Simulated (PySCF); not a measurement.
**Geometry relaxation of H2O2**

H2O2 (hydrogen peroxide), computed with PBE0-D3(BJ)/def2-SVP geometry optimisation, gas phase (PySCF 2.14.0).

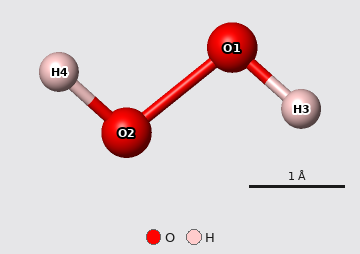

Fig. 1: The input geometry (ball-and-stick view, seen at a tilt; atoms are numbered from 1 in the order of the input). Bond lengths as drawn: H–O 0.98 Å and O–O 1.43 Å.

**The input**
```
{"job": {"xc": "PBE0", "basis": "def2-SVP", "d3": "d3bj", "grid": 1, "kind": "geom"}, "charge": 0, "multiplicity": 1}
O     -0.485510     0.292567     0.419819
O      0.483228    -0.306720    -0.443646
H     -0.965337     0.836739    -0.236804
H      1.142987    -0.578670     0.225893
```

The first line tells a small driver script what to run in PySCF; the rest is the geometry in Å.

Launched with:
```bash
OMP_NUM_THREADS=1 python <driver script> task.json out
```

**What the program printed**
```
step   0  E = -151.26323332  max force = 0.009646
step   1  E = -151.23268608  max force = 0.166436
step   2  E = -151.25795861  max force = 0.054154
step   3  E = -151.26272557  max force = 0.018295
step   4  E = -151.26348400  max force = 0.004562
step   5  E = -151.26362261  max force = 0.001204
step   6  E = -151.26373931  max force = 0.002401
step   7  E = -151.26391317  max force = 0.003542
step   8  E = -151.26405119  max force = 0.000839
step   9  E = -151.26431481  max force = 0.007901
step  10  E = -151.26442855  max force = 0.005617
step  11  E = -151.26450546  max force = 0.000641
step  12  E = -151.26450774  max force = 0.000260
optimisation converged
```

**Trajectory as extended XYZ (Å, eV, eV/Å), 13 frames, from step=0 to step=12**
```
4
Properties=species:S:1:pos:R:3:forces:R:3 step=0 energy=-4116.08223
O    -0.4855    0.2926    0.4198   -0.3458   0.3462  -0.4900
O     0.4832   -0.3067   -0.4436    0.4309  -0.2285   0.4960
H    -0.9653    0.8367   -0.2368    0.3137  -0.3161   0.4585
H     1.1430   -0.5787    0.2259   -0.3987   0.1984  -0.4646
4
Properties=species:S:1:pos:R:3:forces:R:3 step=1 energy=-4115.25100
O    -0.5224    0.3152    0.3573    5.4043  -4.0780   7.8450
O     0.5310   -0.3356   -0.3872   -3.2428   0.3018  -2.6551
H    -0.9272    0.6066   -0.3111   -5.7953   4.1483  -8.5585
H     1.0939   -0.3422    0.3063    3.6339  -0.3721   3.3685
4
Properties=species:S:1:pos:R:3:forces:R:3 step=2 energy=-4115.93870
O    -0.4968    0.3060    0.3976    2.0401  -1.9453   2.4676
O     0.5007   -0.3169   -0.4267   -1.2446   0.3578  -0.7386
H    -0.9545    0.7284   -0.2569   -2.1707   1.9910  -2.7847
H     1.1259   -0.4735    0.2513    1.3752  -0.4035   1.0557
4
Properties=species:S:1:pos:R:3:forces:R:3 step=3 energy=-4116.06842
O    -0.4895    0.2994    0.4097    0.7179  -0.7839   0.7959
O     0.4916   -0.3106   -0.4369   -0.4613   0.1497  -0.1773
H    -0.9611    0.7889   -0.2402   -0.7419   0.7943  -0.9407
H     1.1344   -0.5338    0.2327    0.4853  -0.1601   0.3222
4
Properties=species:S:1:pos:R:3:forces:R:3 step=4 energy=-4116.08905
O    -0.4894    0.2963    0.4123    0.1923  -0.2346   0.1386
O     0.4915   -0.3119   -0.4343   -0.1834   0.0454   0.0079
H    -0.9727    0.7990   -0.2460   -0.1734   0.2211  -0.2262
H     1.1460   -0.5395    0.2334    0.1645  -0.0319   0.0797
4
Properties=species:S:1:pos:R:3:forces:R:3 step=5 energy=-4116.09282
O    -0.4981    0.2862    0.4100    0.0222  -0.0619  -0.0224
O     0.4854   -0.3232   -0.4292   -0.0473  -0.0154   0.0353
H    -0.9677    0.8117   -0.2494    0.0099   0.0426  -0.0118
H     1.1558   -0.5308    0.2339    0.0151   0.0347  -0.0011
4
Properties=species:S:1:pos:R:3:forces:R:3 step=6 energy=-4116.09600
O    -0.5109    0.2691    0.4054   -0.1089   0.0684  -0.1211
O     0.4758   -0.3422   -0.4238    0.0541  -0.0575   0.0525
H    -0.9528    0.8274   -0.2517    0.0985  -0.0643   0.1235
H     1.1633   -0.5103    0.2353   -0.0437   0.0535  -0.0548
4
Properties=species:S:1:pos:R:3:forces:R:3 step=7 energy=-4116.10073
O    -0.5306    0.2456    0.3969   -0.1623   0.1388  -0.1527
O     0.4644   -0.3690   -0.4153    0.0952  -0.0681   0.0389
H    -0.9306    0.8468   -0.2523    0.1419  -0.1326   0.1821
H     1.1721   -0.4794    0.2359   -0.0749   0.0619  -0.0683
4
Properties=species:S:1:pos:R:3:forces:R:3 step=8 energy=-4116.10449
O    -0.5411    0.2329    0.3929   -0.0431  -0.0301  -0.0429
O     0.4593   -0.3821   -0.4138   -0.0062  -0.0349   0.0394
H    -0.9143    0.8519   -0.2479    0.0179   0.0356   0.0238
H     1.1715   -0.4588    0.2341    0.0314   0.0294  -0.0203
4
Properties=species:S:1:pos:R:3:forces:R:3 step=9 energy=-4116.11166
O    -0.5846    0.1855    0.3727    0.2246  -0.4063   0.1482
O     0.4432   -0.4331   -0.3995   -0.2688   0.0438   0.0252
H    -0.8595    0.8766   -0.2309   -0.1352   0.3531  -0.2698
H     1.1762   -0.3850    0.2230    0.1794   0.0094   0.0964
4
Properties=species:S:1:pos:R:3:forces:R:3 step=10 energy=-4116.11476
O    -0.6024    0.1650    0.3616    0.1597  -0.2888   0.0771
O     0.4350   -0.4572   -0.3893   -0.1920   0.0395   0.0452
H    -0.8332    0.8891   -0.2257   -0.1139   0.2634  -0.1825
H     1.1759   -0.3531    0.2187    0.1462  -0.0140   0.0602
4
Properties=species:S:1:pos:R:3:forces:R:3 step=11 energy=-4116.11685
O    -0.6037    0.1643    0.3574    0.0117   0.0190  -0.0330
O     0.4336   -0.4613   -0.3826   -0.0169   0.0121   0.0205
H    -0.8360    0.8966   -0.2311    0.0153  -0.0319   0.0161
H     1.1814   -0.3556    0.2215   -0.0100   0.0007  -0.0037
4
Properties=species:S:1:pos:R:3:forces:R:3 step=12 energy=-4116.11691
O    -0.6044    0.1649    0.3562    0.0033   0.0126  -0.0134
O     0.4328   -0.4626   -0.3809   -0.0006  -0.0027   0.0091
H    -0.8333    0.8968   -0.2331    0.0012  -0.0091   0.0053
H     1.1803   -0.3552    0.2231   -0.0039  -0.0009  -0.0010
```

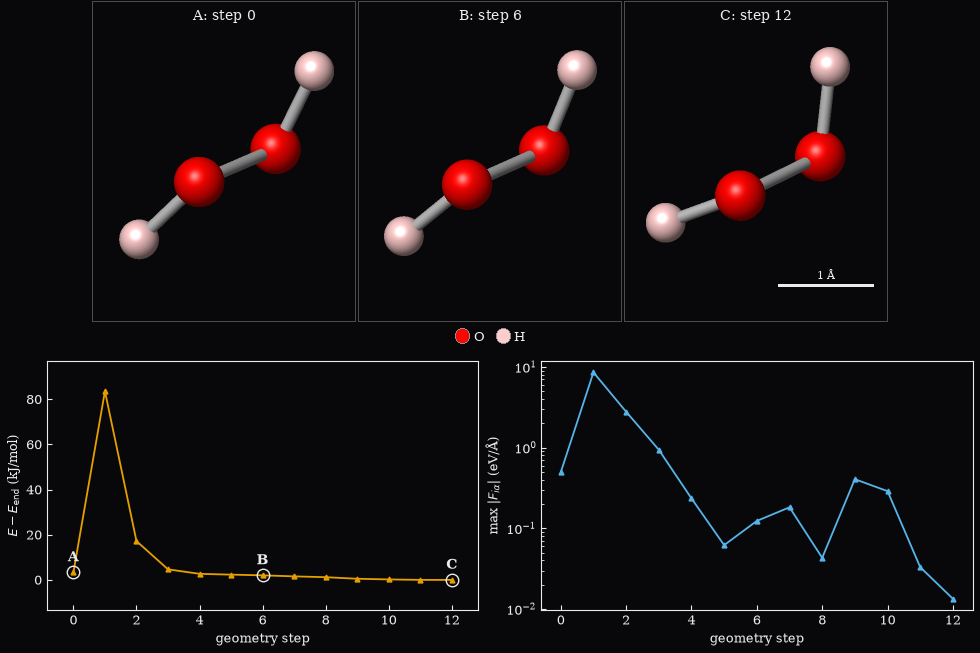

Fig. 2: Frames of the relaxation (ball-and-stick view, seen at an oblique angle) above the curves, on which the letters mark them (steps are counted from 0).

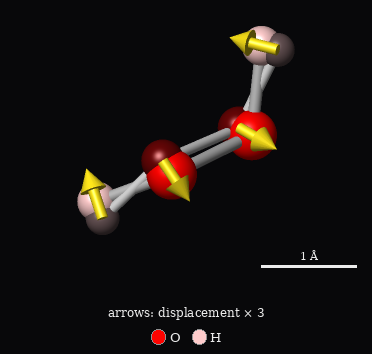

Fig. 3: Start (faint) and end (solid) with the displacements as yellow arrows, magnified 3 times (ball-and-stick view, seen at an oblique angle). The two geometries are laid on each other by the best rigid fit. Over 12 geometry steps the energy falls by 3.35 kJ/mol. Largest force component: 0.5 eV/Å at the start, 0.013 eV/Å at the end. The largest moves after the best rigid fit, 0.19 Å, are those of H3 and H4. By element the largest moves are H 0.19 Å, O 0.17 Å. Distances before and after: O1–H3 0.979 → 0.967 Å, O1–O2 1.429 → 1.419 Å. (Atoms are counted from 1 in the order of the input.)

**Key numbers**

| quantity | value |
| --- | --- |
| outcome | converged |
| total energy | −151.264508 hartree |
| dipole moment | 1.80 D |
| point group | C2 |
| hardware | 1 CPU thread, shared host |
| wall time | 3.6 s |
| peak memory | 0.43 GiB |

Hardware: one thread of Arm Neoverse V1. The machine was shared with other jobs.
